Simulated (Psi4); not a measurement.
**TlF (SMILES [F][Tl]) at SVWN5/def2-TZVPPD (core potential)**

Aim: the energy change on altering one bond length of TlF at SVWN5/def2-TZVPPD (core potential), from 2 runs. The job is set up through a Python script.

The results are computed with Psi4 1.11.

2 further runs of the same task are left out: 1 that didn't finish, 1 set aside as unsound or not needed.

## Step 1: The system as given

TlF has 2 atoms, charge 0, and is taken as a singlet. SMILES: `[F][Tl]`. Geometry: the measured bond length.

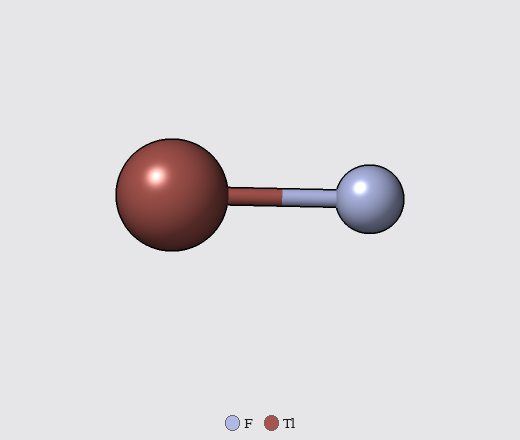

The structure, seen from a chosen angle (fluorine light blue, thallium brown).

## Step 2: A single-point energy at SVWN5/def2-TZVPPD (core potential)

ftl.py reads:

```python
import psi4

psi4.set_memory('1600 MB')
psi4.set_num_threads(1)
psi4.set_output_file('psi4.out', False)

mol = psi4.geometry("""
0 1
F      0.00000000     0.00000000     0.00000000
Tl     0.00000000     0.00000000     3.93901694
units au
symmetry c1
no_reorient
no_com
""")

psi4.set_options({
    'basis': 'def2-TZVPPD',
    'puream': True,
    'e_convergence': 1e-09,
    'd_convergence': 1e-08,
    'scf_type': 'pk',
    'dft_radial_points': 99,
    'dft_spherical_points': 590,
})

e_tot, wfn = psi4.energy('scf', dft_functional={"name": "SVWN5", "x_functionals": {"LDA_X": {}}, "c_functionals": {"LDA_C_VWN": {}}}, molecule=mol, return_wfn=True)
psi4.oeprop(wfn, 'MAYER_INDICES', 'LOWDIN_CHARGES', 'QUADRUPOLE', title='SCF')
print('E =', round(e_tot, 9))
```

The run is started by

```
$ python ftl.py
```

psi4.out:

```text
[...]
    !!!  WARNING: ECP capability is in beta. Please check occupations closely.  !!!
[...]
  Running in c1 symmetry.
[...]
  Nuclear repulsion =   47.981514900517283
[...]
  Multiplicity = 1
[...]
  Nalpha       = 15
  Nbeta        = 15
[...]
    Number of basis functions: 96
[...]
   @RKS iter   1:  -271.39524190166486   -9.06829e-01   7.41582e-03 ADIIS/DIIS
[...]
   @RKS iter  12:  -271.59634333913914   -4.77485e-12   1.21437e-09 DIIS
[...]
    Orbital Energies [Eh]
    ---------------------
    Doubly Occupied:
       1A    -23.995661     2A     -4.835052     3A     -2.848307
       4A     -2.848307     5A     -2.838964     6A     -0.951464
       7A     -0.586929     8A     -0.586929     9A     -0.579540
      10A     -0.579540    11A     -0.576993    12A     -0.386970
      13A     -0.275685    14A     -0.275685    15A     -0.256347
[...]
  @RKS Final Energy:  -271.59634333913914
   => Energetics <=
    Nuclear Repulsion Energy =             47.9815149005172827
    One-Electron Energy =                -537.5449023444931527
    Two-Electron Energy =                 242.4650864713244971
    DFT Exchange-Correlation Energy =     -24.4980423664877414
    Empirical Dispersion Energy =           0.0000000000000000
    VV10 Nonlocal Energy =                  0.0000000000000000
    Total Energy =                       -271.5963433391391391
[...]
 Multipole Moments:
 ------------------------------------------------------------------------------------
     Multipole            Electronic (a.u.)      Nuclear  (a.u.)        Total (a.u.)
 ------------------------------------------------------------------------------------
 L = 1.  Multiply by 2.5417464519 to convert [e a0] to [Debye]
 Dipole X            :         -0.0000000            0.0000000           -0.0000000
 Dipole Y            :         -0.0000000            0.0000000           -0.0000000
 Dipole Z            :        -81.1962543           82.7193557            1.5231014
 Magnitude           :                                                    1.5231014
 L = 2.  Multiply by 1.3450342976 to convert [e a0^2] to [Debye ang]
 Quadrupole XX       :        -20.9752293            0.0000000          -20.9752293
 Quadrupole XY       :          0.0000000            0.0000000            0.0000000
[...]
```

On the terminal:

```text
E = -271.596343339
```

Run time: 6.6 s. Hardware: 1 thread of AMD EPYC 7B13 (Zen 3), shared host; peak memory 0.43 GiB.

## Step 3: The distorted shape: energy and gradient at SVWN5/def2-TZVPPD (core potential)

run.py reads:

```python
import psi4

psi4.set_memory(1600000000)
psi4.set_num_threads(1)
psi4.core.set_output_file('ftl.out', False)

mol = psi4.geometry("""
0 1
F      0.000000     0.000000    -0.625362
Tl     0.000000     0.000000     2.084438
symmetry c1
""")

psi4.set_options({
    'basis': 'def2-TZVPPD',
    'puream': True,
    'e_convergence': 1e-09,
    'd_convergence': 1e-08,
    'scf_type': 'pk',
    'dft_radial_points': 99,
    'dft_spherical_points': 590,
})

e, wfn = psi4.gradient('scf', dft_functional={"name": "SVWN5", "x_functionals": {"LDA_X": {}}, "c_functionals": {"LDA_C_VWN": {}}}, return_wfn=True)
psi4.oeprop(wfn, 'MAYER_INDICES', 'MULLIKEN_CHARGES', 'WIBERG_LOWDIN_INDICES', title='SCF')
print('gradient / Eh bohr^-1')
print(e.np.round(6))
print(f'energy = {wfn.energy():.10f} Eh')
for k, v in sorted(psi4.core.scalar_variables().items()):
    print(f'{k:45s} {v:18.10f}')
```

The run is started by

```
$ python run.py
```

ftl.out:

```text
[...]
    !!!  WARNING: ECP capability is in beta. Please check occupations closely.  !!!
[...]
  Running in c1 symmetry.
[...]
  Nuclear repulsion =   36.908440776673551
[...]
  Multiplicity = 1
[...]
  Nalpha       = 15
  Nbeta        = 15
[...]
    Number of basis functions: 96
[...]
   @RKS iter   1:  -271.35700900068389   -9.47183e-01   7.27924e-03 ADIIS/DIIS
[...]
   @RKS iter  14:  -271.55218478858455   -1.19371e-12   1.91739e-09 DIIS
[...]
    Orbital Energies [Eh]
    ---------------------
    Doubly Occupied:
       1A    -23.940390     2A     -4.875959     3A     -2.887898
       4A     -2.887898     5A     -2.881447     6A     -0.872024
       7A     -0.624434     8A     -0.624434     9A     -0.617470
      10A     -0.617470    11A     -0.614868    12A     -0.398946
      13A     -0.225196    14A     -0.209749    15A     -0.209749
[...]
  @RKS Final Energy:  -271.55218478858455
   => Energetics <=
    Nuclear Repulsion Energy =             36.9084407766735509
    One-Electron Energy =                -515.2333834400799333
    Two-Electron Energy =                 231.1917878578085777
    DFT Exchange-Correlation Energy =     -24.4190299829867605
    Empirical Dispersion Energy =           0.0000000000000000
    VV10 Nonlocal Energy =                  0.0000000000000000
    Total Energy =                       -271.5521847885845546
[...]
 Multipole Moments:
 ------------------------------------------------------------------------------------
     Multipole            Electronic (a.u.)      Nuclear  (a.u.)        Total (a.u.)
 ------------------------------------------------------------------------------------
 L = 1.  Multiply by 2.5417464519 to convert [e a0] to [Debye]
 Dipole X            :         -0.0000000            0.0000000           -0.0000000
 Dipole Y            :          0.0000000            0.0000000            0.0000000
 Dipole Z            :         36.0411963          -33.0559774            2.9852189
 Magnitude           :                                                    2.9852189
[...]
  -Total Gradient:
     Atom            X                  Y                   Z
    ------   -----------------  -----------------  -----------------
       1        0.000000000008    -0.000000000008    -0.046714483500
       2       -0.000000000008     0.000000000008     0.046725117288
[...]
  Mulliken Charges: (a.u.)
   Center  Symbol    Alpha    Beta     Spin     Total
       1     F     4.85214  4.85214  0.00000 -0.70428
       2    TL    10.14786 10.14786  0.00000  0.70428
   Total alpha = 15.00000, Total beta = 15.00000, Total charge = -0.00000
  Mayer Bond Indices:
[...]
```

On the terminal:

```text
gradient / Eh bohr^-1
[[ 0.       -0.       -0.046714]
 [-0.        0.        0.046725]]
energy = -271.5521847886 Eh
CURRENT ENERGY                                   -271.5521847886
CURRENT REFERENCE ENERGY                         -271.5521847886
DD SOLVATION ENERGY                                 0.0000000000
DFT FUNCTIONAL TOTAL ENERGY                      -271.5521847886
DFT TOTAL ENERGY                                 -271.5521847886
DFT VV10 ENERGY                                     0.0000000000
DFT XC ENERGY                                     -24.4190299830
GRID ELECTRONS ALPHA                               14.9999985130
GRID ELECTRONS BETA                                14.9999985130
GRID ELECTRONS TOTAL                               29.9999970261
NUCLEAR REPULSION ENERGY                           36.9084407767
ONE-ELECTRON ENERGY                              -515.2333834401
PCM POLARIZATION ENERGY                             0.0000000000
PE ENERGY                                           0.0000000000
SCF ITERATION ENERGY                             -271.5521847886
SCF ITERATIONS                                     14.0000000000
SCF TOTAL ENERGY                                 -271.5521847886
TWO-ELECTRON ENERGY                               231.1917878578
XC GRID RADIAL POINTS                              99.0000000000
XC GRID SPHERICAL POINTS                          590.0000000000
XC GRID TOTAL POINTS                           111597.0000000000
```

Run time: 13 s. Hardware: 1 thread of AMD EPYC 7B13 (Zen 3), shared host; peak memory 0.44 GiB.

## Step 4: Results

At SVWN5/def2-TZVPPD (core potential):

```
                                                          quantity          value
                                         first shape: total energy  -271.59634 Eh
                                        first shape: dipole moment         3.87 D
                                          first shape: HOMO energy       -6.98 eV
                                          first shape: LUMO energy       -2.45 eV
                                        first shape: HOMO–LUMO gap        4.53 eV
                                     distorted shape: total energy  -271.55218 Eh
                                    distorted shape: dipole moment         7.59 D
                                      distorted shape: HOMO energy       -5.71 eV
                                      distorted shape: LUMO energy       -3.24 eV
                                    distorted shape: HOMO–LUMO gap        2.47 eV
                         distorted shape: largest force on an atom     2.403 eV/Å
energy change with the F1–Tl2 bond stretched from 2.084 to 2.710 Å       1.202 eV
```

With the F1–Tl2 bond stretched from 2.084 to 2.710 Å the energy rises by 1.20 eV (116 kJ/mol). The first shape isn't relaxed at this level, so the change isn't measured from a minimum.
